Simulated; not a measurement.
**CmAs: band-structure calculation**

- system: CmAs (P4/nmm, 4 atoms in the cell)
- method: DFT PBE+U, scalar-relativistic, plane waves, PAW, Ueff = 4 eV on Cm f, spin-polarised

The structure was built on a prototype by a generator; it need not be a known phase. Figures and captions count atoms from 1; the log counts them from 0 in places.

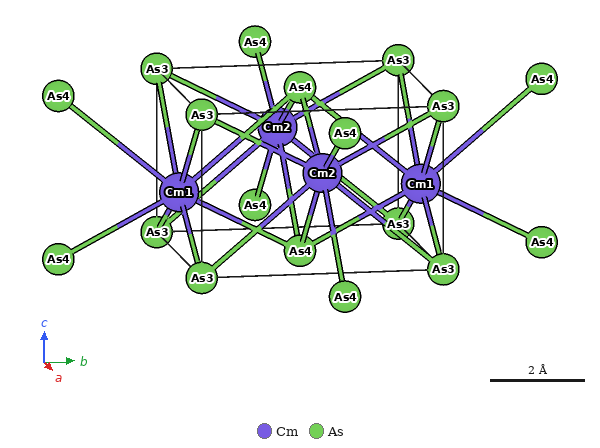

**Figure 1.** The structure as given in the input (ball-and-stick view of the cell of the calculation, seen slightly off an axis; bonded neighbours outside the cell are drawn too; atoms are numbered from 1 in the order of the input).

### Input
```yaml
crystal:
  lattice:
    - [5.266095505, 0.0, 0.0]
    - [0.0, 5.266095505, 0.0]
    - [0.0, 0.0, 3.5636974925]
  atoms:
    - { symbol: Cm, position: [0.5, 0.0, 0.3842034933], spin: 7.57 }
    - { symbol: Cm, position: [0.0, 0.5, 0.6157965067], spin: 7.57 }
    - { symbol: As, position: [0.0, 0.0, 0.0] }
    - { symbol: As, position: [0.5, 0.5, 0.0] }
basis:
  ecutwfc: 420
  ecutrho_ratio: 4
kpoints:
  mp_grid: { grid: [6, 6, 8] }
  band_path:
    path:
      - [[0.0, 0.0, 0.0], [0.0, 0.5, 0.0], [0.5, 0.5, 0.0], [0.0, 0.0, 0.0], [0.0, 0.0, 0.5], [0.0, 0.5, 0.5], [0.5, 0.5, 0.5], [0.0, 0.0, 0.5]]
      - [[0.0, 0.5, 0.0], [0.0, 0.5, 0.5]]
      - [[0.5, 0.5, 0.0], [0.5, 0.5, 0.5]]
    npoints: 14
hamiltonian:
  xc: pbe
  hubbard: { sites: [{ species: Cm, l: f, u_eff: 4.0 }] }
scf:
  occupations: { method: gaussian, width: 0.05 }
  lower_state_search: "off"
  n_extra_bands: 29
output:
  forces: true
  stress: true
  eigenvalues: true
  populations: true
  hubbard: { sites: [{ species: Cm, l: f }] }
  dos: { projected: true, de: 0.02, nscf_kmesh: { grid: [9, 9, 12] } }
  bader: true
  write_density: true
  write_potential: true
  elf: true
  volumetric_format: npy
magnetization:
  spin_polarized: true
checkpoint:
  read: start.run
  write: ck
  compress: false
  write_wavefunctions: false
  write_every: 100000
```

Launch command:
```bash
dft run input.yaml --threads 2 --pin off --max-ram 3072MiB --backend cpu --events-out ev --progress --plain --runs-dir out
```

### What the program printed
```
Warning: checkpoint.read: spin seed differs: saved c10c5a9f601b…, current 9df2e0b00044…; the loaded state replaces the seed-built initial guess (but the starting_ns of a DFT+U solve that opens without the state's occupation matrices), so the run may converge into the producing seed's basin, or, where the symmetry group that follows from this deck's starting moments and starting_ns does not hold the saved magnetisation, lose that magnetisation at its first build. Where atoms have moved since the state was saved, this difference can also decide whether moments are moved with them. A self-consistent run of this deck without the state starts from its starting moments and, under a DFT+U term, its starting_ns
Cm: projections on atomic orbitals take those of the free atom [Xe 4f14 5d10] 5f7 6s2 6p6 6d1 7s2, of charge +0.00 (hamiltonian.pseudopotentials.projection_atoms); the dataset's partial waves leave at most 1.5e-4 of an orbital's norm unspanned inside its sphere
As: projections on atomic orbitals take those of the free atom [Ar] 3d10 4s2 4p3, of charge +0.00 (hamiltonian.pseudopotentials.projection_atoms); the dataset's partial waves leave at most 1.7e-6 of an orbital's norm unspanned inside its sphere
scf.n_extra_bands = 29 over 33 filled bands (N_el = 66.0): the run solves 62 bands
Engine: dft, aarch64-unknown-linux-gnu
Pseudopotentials: kind: paw
Pseudopotential: Cm, paw, valence charge 18, recommended cutoff 420 eV (normal), Cm.paw
Pseudopotential: As, paw, valence charge 15, recommended cutoff 420 eV (normal), As.paw
Functional definition: PBE
  parameter kappa = 0.804
  parameter beta = 0.06672455060314922
  exchange = pbe_x(kappa = kappa, mu = beta*pi^2/3)
  correlation = pbe_c(beta = beta)
Crystal: 4 atoms, lattice volume = 98.828 Å³
Basis set: ecut = 420 eV, 1931 PW (Γ), exchange–correlation on 72×72×48 points (8 copies of the dense FFT grid, shifted against one another)
Bands: 62, of which v1, the nominal top of the filled ones, is band 33 counted from 1 (32 counted from 0)
Symmetry: 16 space group operations
Space group: P4/nmm (ITA 129), of the structure as read, at distance tolerance 4.6e-5 Å
Magnetic group: BNS 129.411 (UNI 1071), of the structure as read, at distance tolerance 4.6e-5 Å
k-points: 50 of 288
Non-local potential: Cm, projectors of the file, l = 0: 3, l = 1: 2, l = 2: 2, l = 3: 3
Non-local potential: As, projectors of the file, l = 0: 2, l = 1: 2, l = 2: 3, l = 3: 1
PAW form: soft (Blöchl's): semilocal exchange-correlation on the pseudo side does not see the compensation charge
PAW one-centre angular grid: Cm, 590 points (default); XC on 64 Gauss nodes
PAW one-centre angular grid: As, 590 points (default); XC on 64 Gauss nodes
Initial density: read from a saved state, or passed on in memory by an earlier SCF of this step, an earlier step, the calling program or the single point that the run made first
Starting moments: Σ|m| = 15.14 μB on 2 of 4 sites; this step starts from the density that it was given
Initial wavefunctions: pseudopotential atomic-orbital guess
Functional: x = pbe(κ = 0.804, μ = 0.2195149727645171), c = pbe(β = 0.06672455060314922)
iter 1 solved again at ethr=4.59e-8 eV; its pass at ethr=3.10e-3 eV (dr2=3.03e-5 eV) is discarded
SCF iter   1: F=—  HF=-42104.115909 eV  |F-HF|=—  |Δ(HF+E_count)|=         —  Δρ=2.58e-7 (↑2.40e-7 ↓2.58e-7)  dr2=8.22e-11  dr2_m=3.12e-11  M=14.143 μB ∫|m|=14.820 μB  β_m=0.30  ethr=4.59e-8  ⟨swp⟩=3.4  Hψ=40539  notcnv=0
eigensolver tolerance schedule: the retry pair's looser diagonalisation over-reported the residual by 368638.99 of it (diagonalisation noise at an unbounded share of the residual, at the tolerance the schedule requests for it); recorded, not acted on — ethr = c·dr2/N_el stays at c = 1.0e-1
preconditioner: auto → Kerker (q_TF=auto, 2.551 Å⁻¹)  [metal: Δε(μ)=0.014 eV  Ē_g=15.943 eV  σ=0.050 eV  W_gap=0.16  n_scr=30 (ndim 8)  ℏωp=24.2 eV  f_vac=0.000  D(μ)=1.91/eV (n_scr^D=10)]
spin=Collinear: Kerker preconditioning applied to the charge; magnetization (m = ρ↑ − ρ↓) channel mixes plain (no charge-response kernel on spin).
SCF iter   2: F=-42104.115909 eV  HF=-42104.115909 eV  |F-HF|=4.37e-11  |Δ(HF+E_count)|=   1.70e-7  Δρ=9.93e-8 (↑9.93e-8 ↓7.18e-8)  dr2=1.40e-11  dr2_m=3.11e-12  M=14.143 μB ∫|m|=14.820 μB  ethr=1.00e-12  ⟨swp⟩=10.8  Hψ=31611  notcnv=0
SCF 1 converged in 2 iterations: F = -42104.115909 eV  dr2 = 1.40e-11
  greatest PAW one-centre occupation: 0.999 electrons in one spin orbital (limit 2), on the As atom at site 3 (counted from 0), in its partial waves of l = 2
NSCF: frozen V_eff on 129 k-points
NSCF: frozen V_eff on 105 k-points
SCF converged after 2 iterations
Magnetization: 14.1432 μB (40.0716 up, 25.9284 down)
Absolute magnetization: 14.8144 μB (∫|ρ↑−ρ↓|, with the PAW one-centre terms)
Spin contamination: 0.1629 ħ² per cell (⟨S²⟩ above its minimum at these occupations)
Per-site moments (μB) at R_I (Å): [(6.882060239769485, 1.224201603503611), (6.882060239769489, 1.2242016035036112), (-0.15039709529800505, 1.224201603503611), (-0.15039709529800527, 1.224201603503611)]
Free energy (F): -42104.115909 eV
Harris-Foulkes:  -42104.115909 eV  (|F-HF|=4.37e-11)
Internal energy: -42104.113526 eV  (E = F + TS)
E sigma→0 (E₀):  -42104.114718 eV
Entropy (-TS):   -0.002384 eV (-0.596 meV/atom)
Fermi energy:    14.259347 eV
--- Per-component energies (eV) ---
  E_band       = -357.386011
  E_kinetic    = 920.599983
  E_local      = -6514.642807  (includes V_loc(G=0)·N_el)
  E_nonlocal   = 219.671630
  E_hartree    = 3039.421695
  E_xc         = -512.443814
  E_vxc        = -545.598329  (∫ρ·V_xc dr)
  E_hubbard    = 0.470457  (on-site DFT+U / exact-exchange correction)
  E_vhub       = -27.389350  (the Hubbard potential's part of the band-sum identity)
  E_paw        = -31480.715940  (= ΣΔE_a)
  E_vpaw       = -488.870819  (= ΣTr[D̂ρ^β])
  E_aug_tail   = 0.000020  (compensation charges beyond the density's cutoff)
  E_ewald      = -7776.474749
  E_smearing   = -0.002384  (= −TS)
  E_closure    = -0.000000  (closes the sum)
  Σ components = -42104.115909   (vs F -42104.115909, Δ=0.00e0)
--- Forces (eV/Å), atoms counted from 1 ---
  atom   1  Cm     0.00000000     0.00000000    -0.00182807
  atom   2  Cm     0.00000000     0.00000000     0.00182807
  atom   3  As     0.00000000     0.00000000     0.00000000
  atom   4  As     0.00000000     0.00000000     0.00000000
  max |Σ_I F_I| component: 3.25e-18 eV/Å
--- Stress (GPa, compression-positive) ---
        0.010284       0.000000       0.000000
        0.000000       0.010284       0.000000
        0.000000       0.000000      -0.002184
  P = ⅓ Tr σ = 0.0061 GPa (0.061 kbar)
--- Band table (eV; the first three rows and the last of 100) ---
  k-point 0 ↑: bands = ["-38.1522", "-38.1380", "-20.6424", "-20.6405", "-20.6363", "-20.6363", "-20.6354", "-20.6354", "-20.6132", "-20.6117", "-20.6052", "-20.6001", "-8.2191", "-8.2191", "-7.9233", "-7.9233", "-7.7964", "-7.7929", "2.6157", "3.9333", "8.5370", "8.5370", "8.5545", "8.5545", "8.6564", "8.6564", "8.6962", "8.7170", "8.7170", "8.7399", "8.7504", "8.7596", "8.7736", "8.8098", "11.6998", "11.6998", "12.0783", "13.1789", "13.3148", "14.4974", "14.4974", "15.1700", "15.1900", "16.0638", "17.3775", "17.3775", "17.6356", "17.6595", "17.6595", "18.7698", "19.5521", "20.5336", "23.1076", "24.7881", "25.4605", "26.0257", "26.0257", "26.2395", "26.2395", "28.3172", "28.3172", "29.4506"]
  k-point 1 ↑: bands = ["-38.1496", "-38.1356", "-20.6416", "-20.6397", "-20.6365", "-20.6365", "-20.6356", "-20.6356", "-20.6133", "-20.6117", "-20.6052", "-20.6001", "-8.2036", "-8.2036", "-7.9162", "-7.9162", "-7.9078", "-7.8680", "2.8011", "4.0386", "8.5499", "8.5499", "8.5956", "8.5956", "8.6636", "8.6636", "8.7018", "8.7060", "8.7125", "8.7186", "8.7186", "8.7551", "8.7556", "8.7623", "11.4641", "11.4641", "12.1378", "13.3345", "13.6235", "13.9907", "14.2335", "14.2335", "14.3521", "17.2682", "17.2682", "17.5332", "18.1701", "18.1939", "18.1939", "19.3910", "19.4719", "20.5935", "23.6385", "24.7388", "25.2253", "25.5612", "25.5612", "26.7213", "26.7213", "27.8009", "27.8009", "29.5573"]
  k-point 2 ↑: bands = ["-38.1431", "-38.1298", "-20.6398", "-20.6379", "-20.6372", "-20.6372", "-20.6362", "-20.6362", "-20.6135", "-20.6117", "-20.6052", "-20.6001", "-8.1653", "-8.1653", "-8.1429", "-8.0675", "-7.8997", "-7.8997", "3.2881", "4.3192", "8.5963", "8.6029", "8.6029", "8.6473", "8.6583", "8.6810", "8.6810", "8.6843", "8.6843", "8.7254", "8.7254", "8.7312", "8.7455", "8.7798", "10.9347", "10.9387", "10.9387", "12.2353", "13.6376", "13.6376", "13.7601", "14.8517", "15.6465", "17.5123", "17.5123", "18.5478", "18.8751", "18.9986", "19.0459", "19.0459", "20.7094", "20.7244", "23.8045", "24.3675", "24.3675", "24.7973", "25.7278", "25.7278", "26.6581", "27.1591", "28.8117", "28.8146"]
  k-point 49 ↓: bands = ["-34.2827", "-34.2827", "-20.6616", "-20.6616", "-20.6613", "-20.6613", "-20.6608", "-20.6608", "-20.6345", "-20.6345", "-20.6243", "-20.6243", "-5.6540", "-5.6540", "-5.4245", "-5.4245", "-5.0687", "-5.0687", "4.2693", "4.2693", "11.4072", "11.4072", "11.5950", "11.5950", "13.8911", "13.8911", "14.1489", "14.1489", "16.2023", "16.2023", "16.4779", "16.4779", "16.5391", "16.5391", "16.7901", "16.7901", "16.7968", "16.7968", "16.8112", "16.8112", "16.8759", "16.8759", "17.2488", "17.2488", "17.5133", "17.5133", "18.4879", "18.4879", "21.4910", "21.4910", "22.9723", "22.9723", "25.3720", "25.3720", "26.0843", "26.0843", "26.5522", "26.5522", "29.5721", "29.5721", "30.0938", "30.0938"]
Occupation matrices written to [file]
--- Löwdin populations: 4 sites ---
  site symbol       q [e]    m [muB]
     0     Cm     17.7550     7.2966
     1     Cm     17.7550     7.2966
     2     As     15.2055    -0.2296
     3     As     15.2055    -0.2296
  spilling = 0.001196 (of n_electrons = 66.000000)
--- Bader charges: 4 sites ---
  site symbol  charge [e]  shift [e]    m [muB]
     0     Cm      1.3085     0.0000     7.1686
     1     Cm      1.3085     0.0000     7.1686
     2     As     -1.3086     0.0000    -0.0970
     3     As     -1.3085     0.0000    -0.0970
  estimated error of the sums over rays = 5.2e-4 e
--- Occupation matrices: 2 shells (run DFT+U table (all-electron-ortho-atomic); ε = 3.50e-4) ---
  Cm0 f_5F: site group C4v (4mm)
  Cm0 f_5F up     Tr n = 6.9813  λ = 0.995 0.996 0.997 0.997 0.999 0.999 0.999  [z3 1.00 A1(1.00) | z(x2-y2) 1.00 B1(1.00) | 2× x(x2-3y2) 0.43 E(1.00) | 3× xyz 0.33 E(0.67)]
  Cm0 f_5F dn     Tr n = 0.1013  λ = 0.006 0.007 0.010 0.010 0.014 0.014 0.040  [xyz 1.00 B2(1.00) | z3 1.00 A1(1.00) | 2× xz2 0.42 E(1.00) | 2× x(x2-3y2) 0.42 E(1.00) | z(x2-y2) 1.00 B1(1.00)]
  Cm1 f_5F: site group C4v (4mm)
  Cm1 f_5F up     Tr n = 6.9813  λ = 0.995 0.996 0.997 0.997 0.999 0.999 0.999  [z3 1.00 A1(1.00) | z(x2-y2) 1.00 B1(1.00) | 2× x(x2-3y2) 0.43 E(1.00) | 3× xyz 0.33 E(0.67)]
  Cm1 f_5F dn     Tr n = 0.1013  λ = 0.006 0.007 0.010 0.010 0.014 0.014 0.040  [xyz 1.00 B2(1.00) | z3 1.00 A1(1.00) | 2× xz2 0.42 E(1.00) | 2× x(x2-3y2) 0.42 E(1.00) | z(x2-y2) 1.00 B1(1.00)]
  Tr n, λ and their labels are of the run-group-symmetrised matrices; stabiliser: 16 of 32 elements of G0×{1,Θ} (closed), max defect 2.7e-15 at τ = 7.4e-5
```

### File bader_charges.tsv
```
# site	symbol	x_ang	y_ang	z_ang	partial_charge_e	electrons	volume_ang3	relative_density_drop	shared_charge_e	partial_wave_shift_e	spin_moment_mub
# quadrature_error_electrons = 5.2e-4
0	Cm	2.6330	0.0000	1.3692	1.30852	94.69148	22.11	-	1.30852	0.00000	7.16856
1	Cm	0.0000	2.6330	2.1945	1.30851	94.69149	22.11	-	1.30851	0.00000	7.16856
2	As	0.0000	0.0000	0.0000	-1.30856	34.30856	27.31	-	-1.30856	0.00000	-0.09697
3	As	2.6330	2.6330	0.0000	-1.30847	34.30847	27.31	-	-1.30847	0.00000	-0.09698
```

### File populations.tsv
```
# site	symbol	l	j	q_up	q_dn
# orbitals = lowdin
# n_electrons = 66.000000
# spilling = 0.001196
# projection_atom_Cm: [Xe 4f14 5d10] 5f7 6s2 6p6 6d1 7s2
# projection_atom_As: [Ar] 3d10 4s2 4p3
0	Cm	0_6S	-	0.978864	0.981090
0	Cm	0_7S	-	0.280025	0.227679
0	Cm	1_6P	-	2.981048	2.973394
0	Cm	2_6D	-	1.303365	0.942488
0	Cm	3_5F	-	6.982530	0.104543
1	Cm	0_6S	-	0.978864	0.981090
1	Cm	0_7S	-	0.280025	0.227679
1	Cm	1_6P	-	2.981048	2.973394
1	Cm	2_6D	-	1.303365	0.942488
1	Cm	3_5F	-	6.982530	0.104543
2	As	0_4S	-	0.781644	0.786674
2	As	1_4P	-	1.707425	1.932256
2	As	2_3D	-	4.998857	4.998636
3	As	0_4S	-	0.781644	0.786674
3	As	1_4P	-	1.707425	1.932256
3	As	2_3D	-	4.998857	4.998636
```

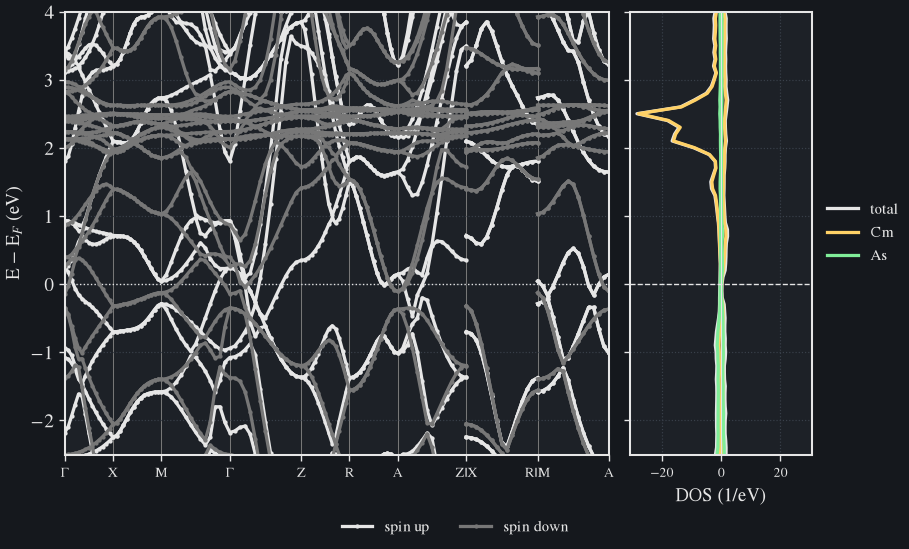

**Figure 2.** Band structure along Γ–X–M–Γ–Z–R–A–Z|X–R|M–A and density of states (projected on Löwdin-orthogonalised atomic shells), with energies from the Fermi level. Bands cross the Fermi level: a metal at this level of theory.

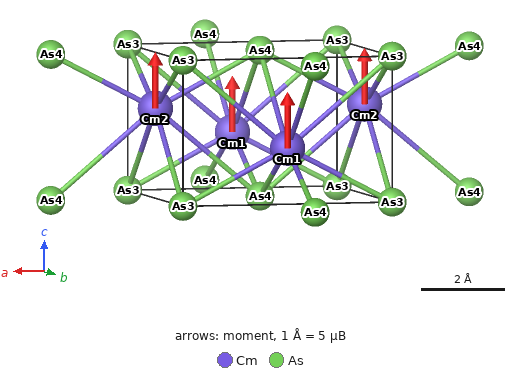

**Figure 3.** Magnetic moments of the sites as red arrows (ball-and-stick view of the cell of the calculation, seen at an oblique angle; bonded neighbours outside the cell are drawn too; atoms are numbered from 1 in the order of the input); small moments hardly show. The run is collinear, so the axis drawn is arbitrary. Site moments: Cm1, Cm2 (6.88 μB); As3, As4 (−0.15 μB). They are counted near the atoms and needn't add up to the moment of the cell.

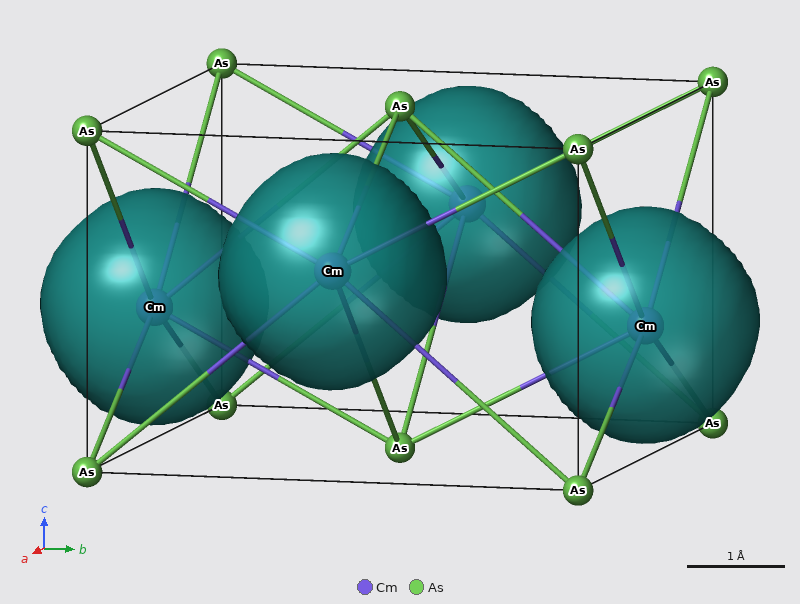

**Figure 4.** Isosurfaces of the magnetisation density (up minus down) at +0.1 (teal) and −0.1 e/Å³ (pink), seen slightly off an axis. Sticks mark near contacts. The outline is the cell set on symmetry axes. The cell of the calculation (4 atoms) carries 14.1 μB net. Only one sign reaches the isovalue. In a PAW calculation such maps are meaningful between the atoms, not at the nuclei.

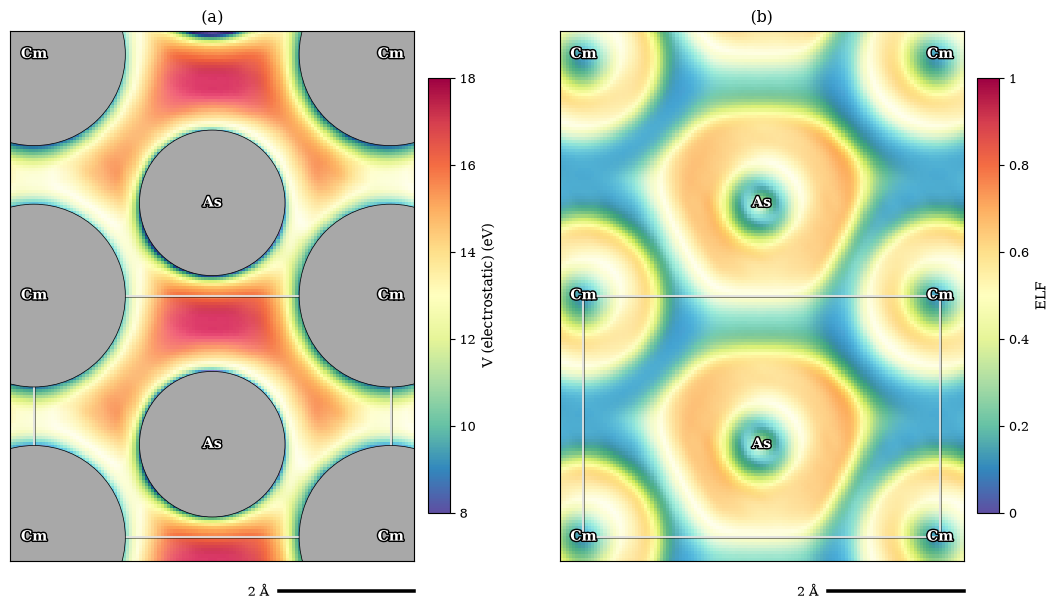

**Figure 5.** (a) electrostatic potential (local pseudopotential plus Hartree) felt by an electron; (b) electron localisation function on the (010) plane of the conventional cell. Grey discs, where drawn, cover atomic cores. Atoms in the plane: Cm and As. Cm–As (2.97 Å): the ELF peaks at about 0.70 in the valence shell of As, 1.0 Å from its nucleus, and drops to about 0.20 between the two atoms (no shared pair; the contact is polar). Cm–As (3.43 Å): the ELF peaks at about 0.70 in the valence shell of As, 1.2 Å from its nucleus, and drops to about 0.10 between the two atoms; a polar contact without a shared pair, in a metal. The strong features right at Cm lie inside the PAW spheres (semicore, d or f shells) and say nothing about bonding. Outside the cores the potential energy rises away from the atoms and is highest about 1.7 Å from the nearest atoms; outside the discs it spans about 9 eV, and its zero is arbitrary.

### Key numbers

- outcome: converged
- space group (tolerance 0.01 Å): P4/nmm (129)
- electrons treated: 66
- free energy: −42104.1159 eV
- Fermi energy: 14.259 eV
- gap on the k-point mesh: none (metallic)
- net moment of the cell: 14.14 μB
- integrated absolute moment: 14.81 μB
- pressure: 0.01 GPa
- largest force (length of the vector): 0.002 eV/Å
- hardware: 2 threads of Arm Neoverse V1, 24 GiB of memory available, shared host
- wall time: 74 s (CPU time 2.4 min)
- peak memory: 1.3 GiB

### Notes

The electronic state found may not be the lowest one. The program warns: no lower state was ruled out. DFT+U on an f shell has many self-consistent states, and spin–orbit coupling is left out here.
